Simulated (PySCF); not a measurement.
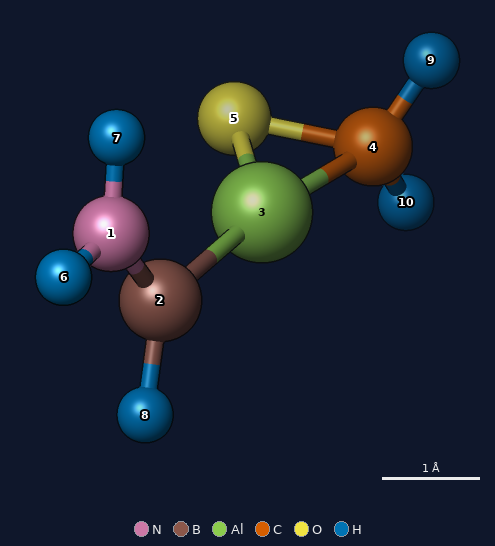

Figure 1. The structure (ball-and-stick view, seen at a tilt; atoms are numbered from 1 in the order of the input). Sticks mark near contacts.

# CH$_{5}$AlBNO: excited-state calculation

System: CH$_{5}$AlBNO, SMILES N[BH][Al]1[CH2][O]1.
Method: CIS/def2-TZVP, RHF (PySCF 2.14.0).

The geometry comes from this level: PBE0-D4/def2-TZVP.

**Input file (input.py)**
```python
from pyscf import gto, tdscf

mol = gto.Mole()
mol.atom = 'mol.xyz'
mol.charge = 0
mol.max_memory = 1860
mol.basis = 'def2-tzvp'
mol.verbose = 4
mol.spin = 0
mol.build()

mf = mol.RHF()
mf.conv_tol = 1e-10
mf.kernel()
if not mf.converged:
    mf = mf.newton().run(mf.mo_coeff, mf.mo_occ)

etot = mf.e_tot
print('Final energy', etot)

td = mf.TDA()
td.nstates = 3
td.kernel()
td.analyze()
roots = td.e * 27.211386
osc = td.oscillator_strength()
print('state   eV      nm      f')
for i, (w, f) in enumerate(zip(roots, osc), 1):
    print('%3d %9.4f %8.1f %9.5f' % (i, w, 1239.842 / w, f))
```

**File mol.xyz**
```
10

N     -1.733500    -1.681500     0.263300
B     -0.397400    -1.411600     0.508600
Al     0.551300     0.401100    -0.041400
C      1.426600     2.065800    -0.273200
O      1.145800     1.209100    -1.438900
H     -2.167800    -2.548400     0.540100
H     -2.367200    -1.062800    -0.213600
H      0.230100    -2.258800     1.081900
H      0.900100     3.020800    -0.315600
H      2.494900     2.215200    -0.108400
```

Hardware: 1 thread of Arm Neoverse V1, 24 GiB of memory available, shared host.

Launched with:
```bash
OMP_NUM_THREADS=1 python input.py
```

**The program's output**
```
PySCF version 2.14.0

[INPUT] num. atoms = 10
[INPUT] num. electrons = 44
[INPUT] charge = 0
[INPUT] spin (= nelec alpha-beta = 2S) = 0
[INPUT] symmetry False subgroup None
[INPUT] Mole.unit = angstrom
[INPUT] Symbol           X                Y                Z      unit          X                Y                Z       unit  Magmom
[INPUT]  1 N     -1.733500000000  -1.681500000000   0.263300000000 AA   -3.275840236934  -3.177574478456   0.497564888598 Bohr   0.0
[INPUT]  2 B     -0.397400000000  -1.411600000000   0.508600000000 AA   -0.750977161902  -2.667537397436   0.961114706954 Bohr   0.0
[INPUT]  3 Al     0.551300000000   0.401100000000  -0.041400000000 AA    1.041806012473   0.757969148563  -0.078234661557 Bohr   0.0
[INPUT]  4 C      1.426600000000   2.065800000000  -0.273200000000 AA    2.695883289305   3.903796228127  -0.516273177231 Bohr   0.0
[INPUT]  5 O      1.145800000000   1.209100000000  -1.438900000000 AA    2.165248193527   2.284867857212  -2.719126920637 Bohr   0.0
[INPUT]  6 H     -2.167800000000  -2.548400000000   0.540100000000 AA   -4.096548292832  -4.815778055842   1.020641079878 Bohr   0.0
[INPUT]  7 H     -2.367200000000  -1.062800000000  -0.213600000000 AA   -4.473359682070  -2.008400925188  -0.403645500207 Bohr   0.0
[INPUT]  8 H      0.230100000000  -2.258800000000   1.081900000000 AA    0.434825981262  -4.268513370168   2.044494694167 Bohr   0.0
[INPUT]  9 H      0.900100000000   3.020800000000  -0.315600000000 AA    1.700942484721   5.708484677086  -0.596397564913 Bohr   0.0
[INPUT] 10 H      2.494900000000   2.215200000000  -0.108400000000 AA    4.714677708177   4.186121311137  -0.204846311903 Bohr   0.0

nuclear repulsion = 180.59166076324
number of shells = 77
number of NR pGTOs = 287
number of NR cGTOs = 191
basis = def2-tzvp
ecp = {}

******** <class 'pyscf.scf.hf.RHF'> ********
method = RHF
initial guess = minao
damping factor = 0
level_shift factor = 0
DIIS = <class 'pyscf.scf.diis.CDIIS'>
diis_start_cycle = 1
diis_space = 8
diis_damp = 0
SCF conv_tol = 1e-10
SCF conv_tol_grad = None
SCF max_cycles = 50
direct_scf = True
direct_scf_tol = 1e-13
Set gradient conv threshold to 1e-05
Initial guess from minao.
init E= -437.298503386652
  HOMO = -0.220846926318956  LUMO = -0.00342851759891487  gap/eV = 5.91626
cycle= 1 E= -436.627246483386  delta_E= 0.671  |g|= 0.724  |ddm|= 2.31
  HOMO = -0.239095115950428  LUMO = 0.0297476291433051  gap/eV = 7.31558
cycle= 2 E= -436.707342909494  delta_E= -0.0801  |g|= 0.584  |ddm|= 0.933
  HOMO = -0.314174092890752  LUMO = 0.0455157833729073  gap/eV = 9.78766
cycle= 3 E= -436.770219091985  delta_E= -0.0629  |g|= 0.0725  |ddm|= 0.447
  HOMO = -0.317686827573368  LUMO = 0.0545877949894529  gap/eV = 10.13011
cycle= 4 E= -436.77283369114  delta_E= -0.00261  |g|= 0.0138  |ddm|= 0.12
  HOMO = -0.318888817758442  LUMO = 0.0534861313633522  gap/eV = 10.13284
cycle= 5 E= -436.772983390048  delta_E= -0.00015  |g|= 0.00449  |ddm|= 0.0332
  HOMO = -0.318885830853958  LUMO = 0.0538313234555335  gap/eV = 10.14215
cycle= 6 E= -436.772998766206  delta_E= -1.54e-05  |g|= 0.00179  |ddm|= 0.0107
  HOMO = -0.319060649454535  LUMO = 0.0538426772702636  gap/eV = 10.14722
cycle= 7 E= -436.773001145564  delta_E= -2.38e-06  |g|= 0.000661  |ddm|= 0.0044
  HOMO = -0.319105819478374  LUMO = 0.0538253848790184  gap/eV = 10.14797
cycle= 8 E= -436.773001524769  delta_E= -3.79e-07  |g|= 0.000254  |ddm|= 0.00182
  HOMO = -0.319090656501821  LUMO = 0.0538453184911872  gap/eV = 10.14810
cycle= 9 E= -436.773001581696  delta_E= -5.69e-08  |g|= 8.05e-05  |ddm|= 0.00071
  HOMO = -0.319079749042047  LUMO = 0.0538432344456841  gap/eV = 10.14775
cycle= 10 E= -436.773001589631  delta_E= -7.93e-09  |g|= 2.18e-05  |ddm|= 0.0003
  HOMO = -0.319076522705252  LUMO = 0.0538431470674273  gap/eV = 10.14766
cycle= 11 E= -436.773001590269  delta_E= -6.38e-10  |g|= 6.25e-06  |ddm|= 8.43e-05
  HOMO = -0.319075815303002  LUMO = 0.053843132604074  gap/eV = 10.14764
cycle= 12 E= -436.773001590321  delta_E= -5.15e-11  |g|= 2.18e-06  |ddm|= 2.02e-05
  HOMO = -0.319075888912572  LUMO = 0.0538431779180958  gap/eV = 10.14764
```

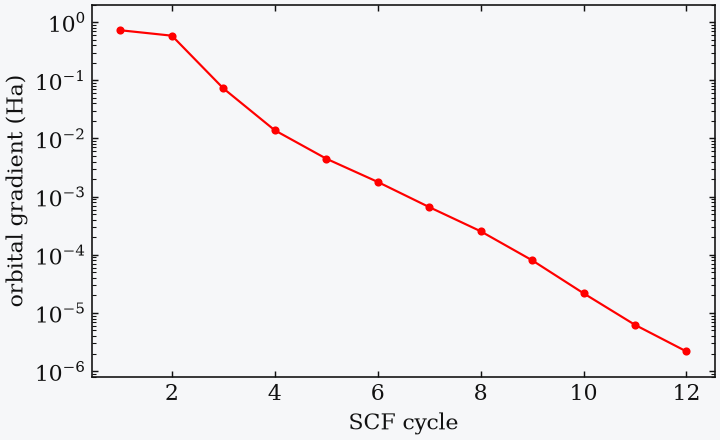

Figure 2. Convergence of the self-consistent field: orbital gradient against the SCF cycle. The residual falls at every step.

```
Extra cycle  E= -436.773001590326  delta_E= -5.12e-12  |g|= 1.14e-06  |ddm|= 3.58e-06
converged SCF energy = -436.773001590326
Final energy -436.77300159032586

******** <class 'pyscf.tdscf.rhf.TDA'> for <class 'pyscf.scf.hf.RHF'> ********
nstates = 3 singlet
deg_eia_thresh = 1.000e-03
wfnsym = None
conv_tol = 1e-05
eigh lindep = 1e-12
eigh level_shift = 0
eigh max_cycle = 100

Excitation energies (eV)
[4.57412095 5.25366919 5.87315627]

** Singlet excitation energies and oscillator strengths **
      22 -> 23        0.60139
      22 -> 24       -0.27272
      22 -> 26        0.11200
      22 -> 27        0.11361
      20 -> 23        0.22682
      20 -> 24        0.19653
      22 -> 23        0.22129
      22 -> 24        0.54323
      22 -> 25        0.61145
      22 -> 26        0.22489
      22 -> 29       -0.13427

** Transition electric dipole moments (AU) **
state          X           Y           Z        Dip. S.      Osc.
  1         0.3428      0.1653     -0.0449      0.1469      0.0165
  2         0.2753      0.7997     -0.2721      0.7893      0.1016
  3         0.3594      0.5997     -0.3251      0.5945      0.0855

** Transition velocity dipole moments (imaginary part, AU) **
state          X           Y           Z        Dip. S.      Osc.
  1         0.0246      0.0196     -0.0248      0.0016      0.0064
  2         0.0665      0.0846     -0.1076      0.0231      0.0799
  3         0.0668      0.1087     -0.0334      0.0174      0.0537

** Transition magnetic dipole moments (imaginary part, AU) **
state          X           Y           Z
  1        -0.2396     -0.5498      0.4944
  2         0.3158     -0.2625     -0.2763
  3         0.9346     -0.4583      0.0034
state   eV      nm      f
  1    4.5741    271.1   0.01646
  2    5.2537    236.0   0.10159
  3    5.8732    211.1   0.08554
```

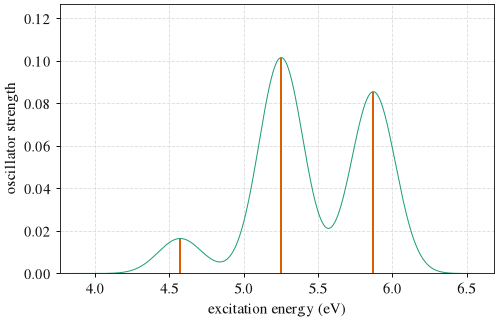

Figure 3. Computed excitations as sticks (degenerate states added up, dark ones marked on the axis), with a Gaussian envelope of 0.35 eV full width at half maximum, scaled to the tallest. Of the 3 states the lowest lies at 4.57 eV (f = 0.016); the strongest line is at 5.25 eV, or 236 nm (f = 0.102).

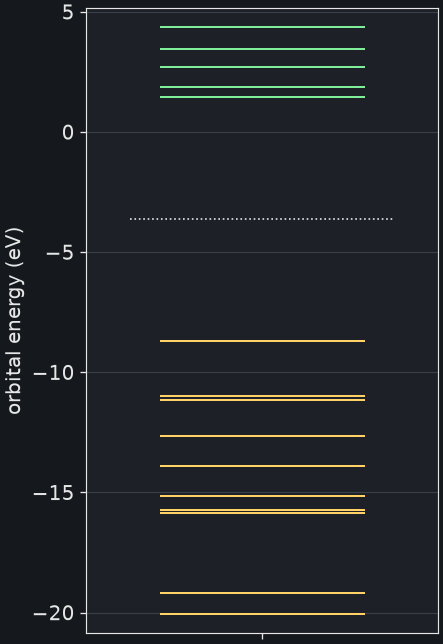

Figure 4. Orbital energies near the frontier (SCF reference); the dotted line parts filled from empty levels, and levels within 0.02 eV of each other stand side by side. Highest filled −8.68 eV, lowest empty 1.47 eV, 10.15 eV apart.

**Key numbers**

| quantity | value |
| --- | --- |
| outcome | converged |
| total energy | −436.773002 hartree |
| basis functions | 191 |
| HOMO of the SCF reference | −8.68 eV |
| LUMO of the SCF reference | 1.47 eV |
| lowest excitation | 4.57 eV |
| wall time | 3.5 min |
| peak memory | 1.4 GiB |
